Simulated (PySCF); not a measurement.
# Geometry relaxation of C$_{3}$H$_{4}$F$_{2}$O$_{2}$

The run: geometry relaxation of C$_{3}$H$_{4}$F$_{2}$O$_{2}$. Method and program: PBE0-D3(BJ)/def2-SVP geometry optimisation, gas phase (PySCF 2.14.0).

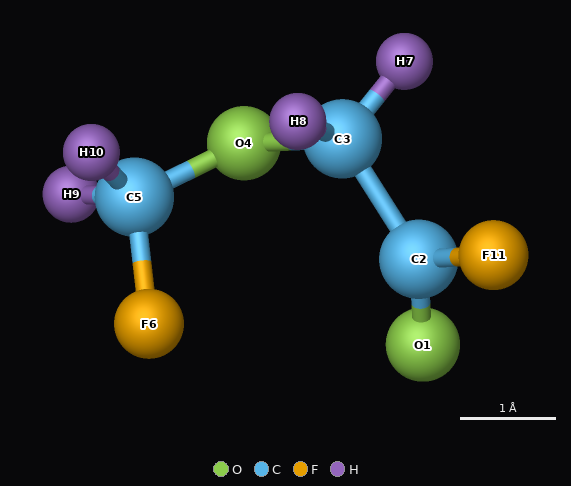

Figure 1. The starting structure (ball-and-stick view, seen at a tilt; atoms are numbered from 1 in the order of the input). Bond lengths as drawn: C–C 1.50 Å, C–F 1.38 Å, C–H 1.07 to 1.12 Å and C–O 1.15 to 1.45 Å.

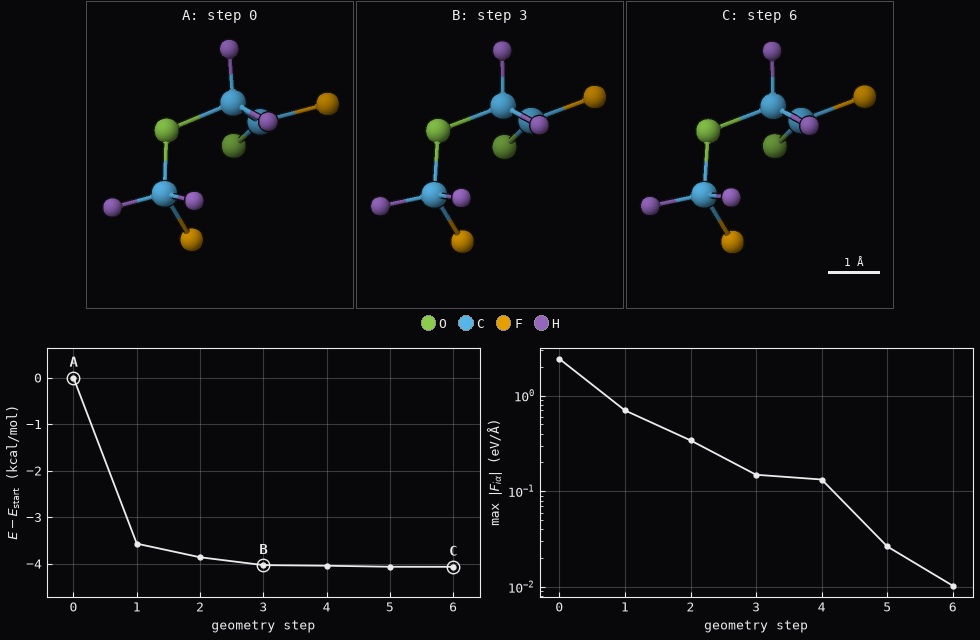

Figure 2. Frames of the relaxation (ball-and-stick view, seen at a tilt) above the curves, on which the letters mark them (steps are counted from 0).

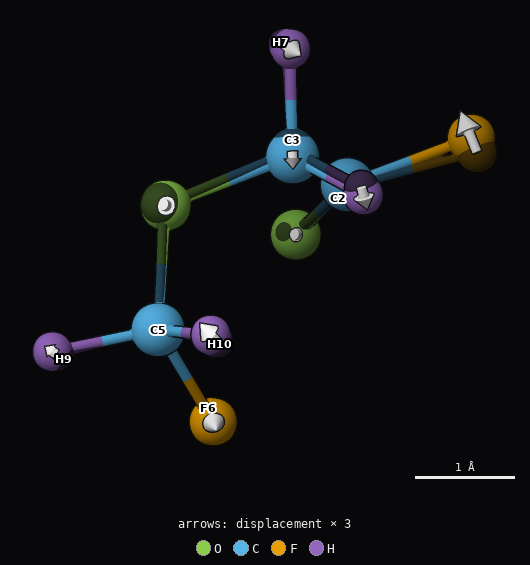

Figure 3. Start (faint) and end (solid) with the displacements as white arrows, magnified 3 times (ball-and-stick view, seen at a tilt). The two geometries are laid on each other by the best rigid fit. After 6 geometry steps the energy has fallen by 4.07 kcal/mol. The largest force component goes from 2.4 to 0.01 eV/Å. The largest move after the best rigid fit is that of F11, 0.16 Å. By element the largest moves are F 0.16 Å, H 0.10 Å, O 0.08 Å, C 0.07 Å. Among the contacts that change: C3–O4 1.447 → 1.389 Å, O4–C5 1.336 → 1.373 Å, C2–F11 1.380 → 1.344 Å, C3–H7 1.073 → 1.103 Å. Among the angles that change: O4–C3–H8 108.8° → 113.0°, H7–C3–H8 109.6° → 106.7°, F6–C5–H9 106.7° → 109.3°. (Atoms are counted from 1 in the order of the input.)

The input that produced these results follows, with the program's output.

Input
```
{"job": {"xc": "PBE0", "basis": "def2-SVP", "d3": "d3bj", "grid": 2, "kind": "geom", "shake": 0.01}, "charge": 0, "multiplicity": 1, "parts": [{"atoms": "0-9", "charge": 1, "multiplicity": 1}, {"atoms": "10-10", "charge": -1, "multiplicity": 1}]}
O     -1.382545     1.807056    -0.009278
C     -1.487234     0.781586     0.505478
C     -0.809954    -0.527575     0.214722
O      0.305208    -0.393727    -0.697188
C      1.475492    -0.047684    -0.154315
F      1.427059     1.196574     0.449057
H     -1.517418    -1.195514    -0.236800
H     -0.443206    -0.963167     1.168649
H      2.202465     0.018939    -0.941753
H      1.803599    -0.742994     0.656042
F     -2.364814     0.596307     1.554713
```

The first line tells a small driver script what to run in PySCF; the rest is the geometry in Å.

Launch command:
```bash
OMP_NUM_THREADS=1 python <driver script> task.json out
```

The program's output
```
step   0  E = -466.01285511  max force = 0.047136
step   1  E = -466.01854061  max force = 0.013635
step   2  E = -466.01900695  max force = 0.006628
step   3  E = -466.01927612  max force = 0.002896
step   4  E = -466.01929657  max force = 0.002582
step   5  E = -466.01933286  max force = 0.000516
step   6  E = -466.01933488  max force = 0.000200
optimisation converged
```

Trajectory as extended XYZ (Å, eV, eV/Å), 7 frames, from step=0 to step=6
```
11
Properties=species:S:1:pos:R:3:forces:R:3 step=0 energy=-12680.85569
O    -1.3825    1.8071   -0.0093    0.2169   2.0167  -1.1164
C    -1.4872    0.7816    0.5055   -0.8147  -1.8019   1.6858
C    -0.8099   -0.5276    0.2147    2.3938   0.5088  -0.0651
O     0.3052   -0.3937   -0.6972   -2.4238  -0.2860   0.0845
C     1.4755   -0.0477   -0.1543    0.4857   0.6277   1.7309
F     1.4271    1.1966    0.4491   -0.0988  -0.2108  -0.0957
H    -1.5174   -1.1955   -0.2368   -0.6399  -0.6348  -0.3808
H    -0.4432   -0.9632    1.1686   -0.2954   0.0173  -0.1191
H     2.2025    0.0189   -0.9417    0.6392  -0.1647  -0.7581
H     1.8036   -0.7430    0.6560   -0.0598   0.0004  -0.2380
F    -2.3648    0.5963    1.5547    0.5970  -0.0727  -0.7280
11
Properties=species:S:1:pos:R:3:forces:R:3 step=1 energy=-12681.01040
O    -1.4752    1.7637   -0.1066   -0.0257   0.0892   0.2185
C    -1.5867    0.6965    0.3792    0.3080  -0.1963  -0.7011
C    -0.7131   -0.5248    0.1762   -0.5462  -0.0911   0.1803
O     0.3817   -0.2994   -0.6247    0.4573   0.1962  -0.1574
C     1.5380    0.0622    0.0283   -0.0836  -0.1537  -0.2043
F     1.3938    1.2374    0.6901    0.0100   0.1212   0.0606
H    -1.3615   -1.2601   -0.3357    0.0328   0.0070   0.1160
H    -0.4641   -0.9498    1.1661    0.0540  -0.0408   0.0373
H     2.3092    0.1632   -0.7509    0.0161   0.0335   0.0555
H     1.8266   -0.7043    0.7735    0.0143  -0.0247   0.0556
F    -2.6437    0.3429    1.1102   -0.2369   0.0595   0.3391
11
Properties=species:S:1:pos:R:3:forces:R:3 step=2 energy=-12681.02309
O    -1.4763    1.7765   -0.0965    0.0647  -0.1762  -0.1925
C    -1.5870    0.6881    0.3394    0.2339   0.2299   0.3408
C    -0.7237   -0.5395    0.1510   -0.1564   0.0615  -0.1282
O     0.3909   -0.3090   -0.6426    0.0785   0.0437  -0.0487
C     1.5311    0.0626    0.0307   -0.0796  -0.1074  -0.0211
F     1.3685    1.2446    0.6819    0.0030   0.0595   0.0230
H    -1.3689   -1.2870   -0.3424    0.0901  -0.0425  -0.0173
H    -0.4689   -0.9513    1.1471   -0.0280   0.0688  -0.0001
H     2.3244    0.1665   -0.7245   -0.0107  -0.0033  -0.0039
H     1.8061   -0.6953    0.7924    0.0078   0.0062   0.0036
F    -2.5910    0.3712    1.1692   -0.2035  -0.1403   0.0444
11
Properties=species:S:1:pos:R:3:forces:R:3 step=3 energy=-12681.03041
O    -1.4585    1.7604   -0.1114   -0.1066  -0.0381   0.0294
C    -1.5857    0.6864    0.3536    0.1489   0.0732  -0.0055
C    -0.7253   -0.5379    0.1511   -0.0649  -0.0441   0.0340
O     0.3882   -0.2996   -0.6460   -0.0270   0.0410   0.0365
C     1.5277    0.0643    0.0303   -0.0326  -0.0622  -0.0210
F     1.3696    1.2450    0.6879   -0.0008   0.0219   0.0154
H    -1.3626   -1.2918   -0.3412    0.0412  -0.0134  -0.0171
H    -0.4644   -0.9466    1.1464    0.0050   0.0051  -0.0011
H     2.3213    0.1711   -0.7239    0.0004  -0.0050  -0.0054
H     1.8016   -0.6981    0.7883   -0.0027   0.0144  -0.0017
F    -2.6070    0.3742    1.1708    0.0390   0.0072  -0.0637
11
Properties=species:S:1:pos:R:3:forces:R:3 step=4 energy=-12681.03097
O    -1.4888    1.7645   -0.1177    0.0790  -0.0165   0.0200
C    -1.5850    0.6907    0.3541   -0.1328  -0.0283  -0.1040
C    -0.7227   -0.5316    0.1553    0.0311   0.0066   0.0228
O     0.3873   -0.2913   -0.6437    0.0480   0.0444   0.0184
C     1.5298    0.0616    0.0313    0.0077  -0.0440  -0.0403
F     1.3822    1.2408    0.6953   -0.0178   0.0125   0.0025
H    -1.3512   -1.2925   -0.3372   -0.0213   0.0212   0.0083
H    -0.4586   -0.9352    1.1516    0.0038  -0.0024   0.0028
H     2.3215    0.1660   -0.7255    0.0079   0.0033   0.0062
H     1.8013   -0.7055    0.7850   -0.0027   0.0070   0.0046
F    -2.6107    0.3601    1.1572   -0.0030  -0.0038   0.0586
11
Properties=species:S:1:pos:R:3:forces:R:3 step=5 energy=-12681.03196
O    -1.4833    1.7608   -0.1204    0.0022  -0.0082   0.0011
C    -1.5888    0.6872    0.3495   -0.0067   0.0038  -0.0070
C    -0.7230   -0.5330    0.1538    0.0015  -0.0159   0.0042
O     0.3882   -0.2903   -0.6436    0.0188   0.0238   0.0067
C     1.5299    0.0629    0.0323   -0.0131  -0.0265  -0.0163
F     1.3785    1.2419    0.6961   -0.0018   0.0140   0.0048
H    -1.3513   -1.2937   -0.3391   -0.0025  -0.0026   0.0006
H    -0.4597   -0.9362    1.1506   -0.0011   0.0050  -0.0010
H     2.3232    0.1685   -0.7226    0.0017   0.0012   0.0028
H     1.8005   -0.7035    0.7869    0.0017   0.0030   0.0032
F    -2.6092    0.3628    1.1624   -0.0007   0.0024   0.0011
11
Properties=species:S:1:pos:R:3:forces:R:3 step=6 energy=-12681.03201
O    -1.4858    1.7581   -0.1241   -0.0026   0.0016  -0.0027
C    -1.5907    0.6851    0.3470   -0.0012  -0.0005   0.0030
C    -0.7225   -0.5336    0.1532    0.0022  -0.0097   0.0003
O     0.3894   -0.2880   -0.6431    0.0039   0.0096   0.0065
C     1.5301    0.0642    0.0340   -0.0058  -0.0103  -0.0077
F     1.3785    1.2435    0.6980   -0.0013   0.0056   0.0024
H    -1.3486   -1.2960   -0.3398    0.0014  -0.0026  -0.0004
H    -0.4592   -0.9350    1.1506    0.0002   0.0025   0.0000
H     2.3245    0.1702   -0.7198    0.0011   0.0000   0.0017
H     1.8000   -0.7022    0.7889   -0.0003   0.0027   0.0022
F    -2.6107    0.3610    1.1607    0.0026   0.0010  -0.0052
```

Results in brief

- outcome: converged
- total energy: −466.019335 hartree
- dipole moment: 3.77 D
- point group: C1
- hardware: 1 CPU thread, shared host
- wall time: 46 s
- peak memory: 0.57 GiB

Hardware used: one thread of Arm Neoverse V2. The machine was shared with other jobs.
